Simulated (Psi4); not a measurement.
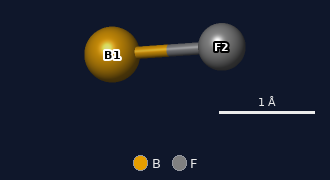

The starting structure (ball-and-stick view, seen at an oblique angle; atoms are numbered from 1 in the order of the input).

## BF: geometry relaxation (part 1 of 2)

System: BF (13768-60-0).
Method: HF-3c/MINIX, RHF (Psi4 1.11).

The geometry comes from this level: PBE0-D4/def2-TZVP.

### The input (bf.dat)
```
memory 1600 MB

molecule {
  0 1
  B      0.000000     0.000000    -0.009350
  F      0.000000     0.000000     1.253740
  units angstrom
  symmetry c1
}

set {
  geom_maxiter 60
}

e_tot, wfn = optimize('hf-3c', return_wfn=True)
print_variables()
```

Hardware: 1 thread of AMD EPYC (Zen 3), 24 GiB of memory available, shared host.

Launch command:
```bash
psi4 -n 1 bf.dat bf.out
```

### The program's output
```
Psi4 1.11 release

gradient() will perform analytic gradient computation.

   => Loading Basis Set <=

    Name: MINIX
    Role: ORBITAL
    Keyword: BASIS

   => HF3C: Empirical Dispersion <=

        s6 =       1.000000
        s8 =       0.877700
        a1 =       0.417100
        a2 =       2.914900

         ---------------------------------------------------------
                                   SCF
                              RHF Reference
                        1 Threads,   1525 MiB Core
         ---------------------------------------------------------

  ==> Geometry <==

    Molecular point group: c1
    Full point group: C_inf_v

    Geometry (in Angstrom), charge = 0, multiplicity = 1:

       Center              X                  Y                   Z               Mass
    ------------   -----------------  -----------------  -----------------  -----------------
         B            0.000000000000     0.000000000000    -0.799684288877    11.009305360000
         F            0.000000000000     0.000000000000     0.463405711123    18.998403162730

  Running in c1 symmetry.

  Rotational constants: A = ************  B =      1.51595  C =      1.51595 [cm^-1]
  Rotational constants: A = ************  B =  45446.91637  C =  45446.91637 [MHz]
  Nuclear repulsion =   18.852951476260600

  Charge       = 0
  Multiplicity = 1
  Electrons    = 14
  Nalpha       = 7
  Nbeta        = 7

  ==> Algorithm <==

  SCF Algorithm Type is DF.
  DIIS enabled.
  MOM disabled.
  Fractional occupation disabled.
  Guess Type is SAD.
  Energy threshold   = 1.00e-08
  Density threshold  = 1.00e-08
  Integral threshold = 1.00e-12

  ==> Primary Basis <==

  Basis Set: MINIX
    Blend: MINIX
    Number of shells: 6
    Number of basis functions: 10
    Number of Cartesian functions: 10
    Spherical Harmonics?: true
    Max angular momentum: 1

   => Loading Basis Set <=

    Name: (MINIX AUX)
    Role: JKFIT
    Keyword: DF_BASIS_SCF

  ==> Integral Setup <==

  DFHelper Memory: AOs need 0.000 GiB; user supplied 1.118 GiB.
  SCF_SUBTYPE=INCORE selected. In-core MEM_DF algorithm will be used.
  Using in-core AOs.

  ==> MemDFJK: Density-Fitted J/K Matrices <==

    J tasked:                   Yes
    K tasked:                   Yes
    wK tasked:                   No
    Memory [MiB]:              1144
    Algorithm:                 Core
    Schwarz Cutoff:           1E-12
    Mask sparsity (%):       0.0000
    Fitting Condition:        1E-10

   => Auxiliary Basis Set <=

  Basis Set: (MINIX AUX)
    Blend: DEF2-UNIVERSAL-JKFIT
    Number of shells: 50
    Number of basis functions: 152
    Number of Cartesian functions: 182
    Spherical Harmonics?: true
    Max angular momentum: 4

  Minimum eigenvalue in the overlap matrix is 3.0637190190E-01.
  Reciprocal condition number of the overlap matrix is 1.7548961663E-01.
    Using symmetric orthogonalization.

  ==> Pre-Iterations <==

  SCF Guess: Superposition of Atomic Densities via on-the-fly atomic UHF (no occupation information).

   -------------------------
    Irrep   Nso     Nmo
   -------------------------
     A         10      10
   -------------------------
    Total      10      10
   -------------------------

  ==> Iterations <==

                           Total Energy        Delta E     RMS |[F,P]|

   @DF-RHF iter SAD:  -122.54485232629759   -1.22545e+02   0.00000e+00
   @DF-RHF iter   1:  -123.30694824951881   -7.62096e-01   1.05065e-02 DIIS/ADIIS
   @DF-RHF iter   2:  -123.31543957895794   -8.49133e-03   3.02107e-03 DIIS/ADIIS
   @DF-RHF iter   3:  -123.31601711993095   -5.77541e-04   6.15166e-04 DIIS/ADIIS
   @DF-RHF iter   4:  -123.31605941898569   -4.22991e-05   6.80209e-05 DIIS
   @DF-RHF iter   5:  -123.31606002780839   -6.08823e-07   1.59149e-05 DIIS
   @DF-RHF iter   6:  -123.31606006867946   -4.08711e-08   3.15943e-06 DIIS
   @DF-RHF iter   7:  -123.31606006972559   -1.04613e-09   1.63964e-07 DIIS
   @DF-RHF iter   8:  -123.31606006972835   -2.75691e-12   3.90910e-09 DIIS
  Energy and wave function converged.

  ==> Post-Iterations <==

    Orbital Energies [Eh]
    ---------------------

    Doubly Occupied:

       1A    -26.081958     2A     -7.558484     3A     -1.659347
       4A     -0.778483     5A     -0.684432     6A     -0.684432
       7A     -0.357814

    Virtual:

       8A      0.198815     9A      0.198815    10A      0.610281

    Final Occupation by Irrep:
              A
    DOCC [     7 ]
    NA   [     7 ]
    NB   [     7 ]

  @DF-RHF Final Energy:  -123.31606006972835

   => Energetics <=

    Nuclear Repulsion Energy =             18.8529514762605999
    One-Electron Energy =                -208.6675614502456142
    Two-Electron Energy =                  66.5288304284686660
    Total Energy =                       -123.3160600697283513

Computation Completed

Properties will be evaluated at   0.000000,   0.000000,   0.000000 [a0]

Properties computed using the SCF density matrix

 Multipole Moments:

 ------------------------------------------------------------------------------------
     Multipole            Electronic (a.u.)      Nuclear  (a.u.)        Total (a.u.)
 ------------------------------------------------------------------------------------

 L = 1.  Multiply by 2.5417464519 to convert [e a0] to [Debye]
 Dipole X            :          0.0000000            0.0000000            0.0000000
 Dipole Y            :         -0.0000000            0.0000000           -0.0000000
 Dipole Z            :         -0.0465169            0.3254674            0.2789505
 Magnitude           :                                                    0.2789505

 ------------------------------------------------------------------------------------

	total time  =          2 seconds =       0.03 minutes

         ------------------------------------------------------------
                                   SCF GRAD
         ------------------------------------------------------------

  ==> Geometry <==

    Molecular point group: c1
    Full point group: C_inf_v

    Geometry (in Angstrom), charge = 0, multiplicity = 1:

       Center              X                  Y                   Z               Mass
    ------------   -----------------  -----------------  -----------------  -----------------
         B            0.000000000000     0.000000000000    -0.799684288877    11.009305360000
         F            0.000000000000     0.000000000000     0.463405711123    18.998403162730

  Nuclear repulsion =   18.852951476260600

  ==> Basis Set <==

  Basis Set: MINIX
    Blend: MINIX
    Number of shells: 6
    Number of basis functions: 10
    Number of Cartesian functions: 10
    Spherical Harmonics?: true
    Max angular momentum: 1

  ==> DFJKGrad: Density-Fitted SCF Gradients <==

    Gradient:                    1
    J tasked:                  Yes
    K tasked:                  Yes
    wK tasked:                  No
    Integrals threads:           1
    Memory [MiB]:             1144
    Schwarz Cutoff:          1E-12
    Fitting Condition:       1E-10

   => Auxiliary Basis Set <=

  Basis Set: (MINIX AUX)
    Blend: DEF2-UNIVERSAL-JKFIT
    Number of shells: 50
    Number of basis functions: 152
    Number of Cartesian functions: 182
    Spherical Harmonics?: true
    Max angular momentum: 4

  -Total Gradient:
     Atom            X                  Y                   Z
    ------   -----------------  -----------------  -----------------
       1        0.000000000000    -0.000000000000     0.015177177364
       2       -0.000000000000     0.000000000000    -0.015177177364

	total time  =          0 seconds =       0.00 minutes

    			-----------------------------------------

    			 OPTKING 3.0: for geometry optimizations

    			        with contributions from

    			-----------------------------------------

	                            ===> Fragment 1 <==

	 Z (Atomic Numbers)          Masses                          Geom
	       5.000000            11.009305          0.00000000  0.00000000 -1.51118429
	       9.000000            18.998403          0.00000000  0.00000000  0.87570988

	 - Coordinate -           - BOHR/RAD -       - ANG/DEG -
	 R(1,2)           =         2.386894           1.263090

	        --- Internal Coordinate Step in ANG or DEG, aJ/ANG or AJ/DEG ---
	-------------------------------------------------------------------------------
	           Coordinate      Previous         Force          Change          New
	           ----------      --------        ------          ------        ------
	               R(1,2)       1.26309        0.12504        0.01022       1.27331
	-------------------------------------------------------------------------------

	                                 ==> Convergence Check <==

	Measures of convergence in internal coordinates in au.

	Criteria marked as inactive (o), active & met (*), and active & unmet ( ).

	----------------------------------------------------------------------------------------------~
	   Step    Total Energy     Delta E     Max Force     RMS Force      Max Disp      RMS Disp   ~
	----------------------------------------------------------------------------------------------~
	  Convergence Criteria     1.00e-06 *    3.00e-04 *             o    1.20e-03 *             o~
	----------------------------------------------------------------------------------------------~
	     1    -123.31606007   -1.23e+02      1.52e-02      1.52e-02 o    1.93e-02      1.93e-02 o  ~
	----------------------------------------------------------------------------------------------

Next Geometry in Ang
	Fragment 1 (Ang)

	    B   0.0000000000   0.0000000000  -0.8047926100
	    F   0.0000000000   0.0000000000   0.4685140322

    Structure for next step:
    Molecular point group: c1
    Full point group: C_inf_v

    Geometry (in Angstrom), charge = 0, multiplicity = 1:

    B            0.000000000000     0.000000000000    -0.806152623101
    F            0.000000000000     0.000000000000     0.467154019128

gradient() will perform analytic gradient computation.

  ==> Geometry <==

    Molecular point group: c1
    Full point group: C_inf_v

    Geometry (in Angstrom), charge = 0, multiplicity = 1:

       Center              X                  Y                   Z               Mass
    ------------   -----------------  -----------------  -----------------  -----------------
         B            0.000000000000     0.000000000000    -0.806152623101    11.009305360000
         F            0.000000000000     0.000000000000     0.467154019128    18.998403162730

  Running in c1 symmetry.

  Rotational constants: A = ************  B =      1.49172  C =      1.49172 [cm^-1]
  Rotational constants: A = ************  B =  44720.53656  C =  44720.53656 [MHz]
  Nuclear repulsion =   18.701680875916338

  Charge       = 0
  Multiplicity = 1
  Electrons    = 14
  Nalpha       = 7
  Nbeta        = 7

  ==> Algorithm <==

  SCF Algorithm Type is DF.
  DIIS enabled.
  MOM disabled.
  Fractional occupation disabled.
  Guess Type is READ.
  Energy threshold   = 1.00e-08
  Density threshold  = 1.00e-08
  Integral threshold = 1.00e-12

   => Loading Basis Set <=

    Name: MINIX
    Role: ORBITAL
    Keyword: BASIS

  Reading orbitals from file scr/output.180.npy, no projection.

   => Auxiliary Basis Set <=

  Basis Set: (MINIX AUX)
    Blend: DEF2-UNIVERSAL-JKFIT
    Number of shells: 50
    Number of basis functions: 152
    Number of Cartesian functions: 182
    Spherical Harmonics?: true
    Max angular momentum: 4

  Minimum eigenvalue in the overlap matrix is 3.1124429568E-01.
  Reciprocal condition number of the overlap matrix is 1.7887488033E-01.
    Using symmetric orthogonalization.

  ==> Pre-Iterations <==

  SCF Guess: Orbitals guess was supplied from a previous computation.

   -------------------------------------------------------
    Irrep   Nso     Nmo     Nalpha   Nbeta   Ndocc  Nsocc
   -------------------------------------------------------
     A         10      10       7       7       7       0
   -------------------------------------------------------
    Total      10      10       7       7       7       0
   -------------------------------------------------------

  ==> Iterations <==

                           Total Energy        Delta E     RMS |[F,P]|

   @DF-RHF iter   0:  -123.31407615556761   -1.23314e+02   2.88315e-03
   @DF-RHF iter   1:  -123.31623998390690   -2.16383e-03   2.41611e-04 DIIS/ADIIS
   @DF-RHF iter   2:  -123.31624381141157   -3.82750e-06   6.45010e-05 DIIS
   @DF-RHF iter   3:  -123.31624426305662   -4.51645e-07   2.68957e-05 DIIS
   @DF-RHF iter   4:  -123.31624434829357   -8.52369e-08   2.33204e-06 DIIS
   @DF-RHF iter   5:  -123.31624434918953   -8.95966e-10   4.25019e-07 DIIS
   @DF-RHF iter   6:  -123.31624434921751   -2.79812e-11   5.70564e-09 DIIS
  Energy and wave function converged.

  ==> Post-Iterations <==

    Final Occupation by Irrep:
              A
    DOCC [     7 ]
    NA   [     7 ]
    NB   [     7 ]

  @DF-RHF Final Energy:  -123.31624434921751

   => Energetics <=

    Nuclear Repulsion Energy =             18.7016808759163382
    One-Electron Energy =                -208.4215646509220505
    Two-Electron Energy =                  66.4325328760431688
    Total Energy =                       -123.3162443492175129

Computation Completed

Properties will be evaluated at   0.000000,   0.000000,   0.000000 [a0]

Properties computed using the SCF density matrix

 Multipole Moments:
```

The Psi4 run behind this (2 atoms in its input) needed 4.2 s of wall time on one thread of AMD EPYC 7B13 (Zen 3). The machine was shared with other jobs.
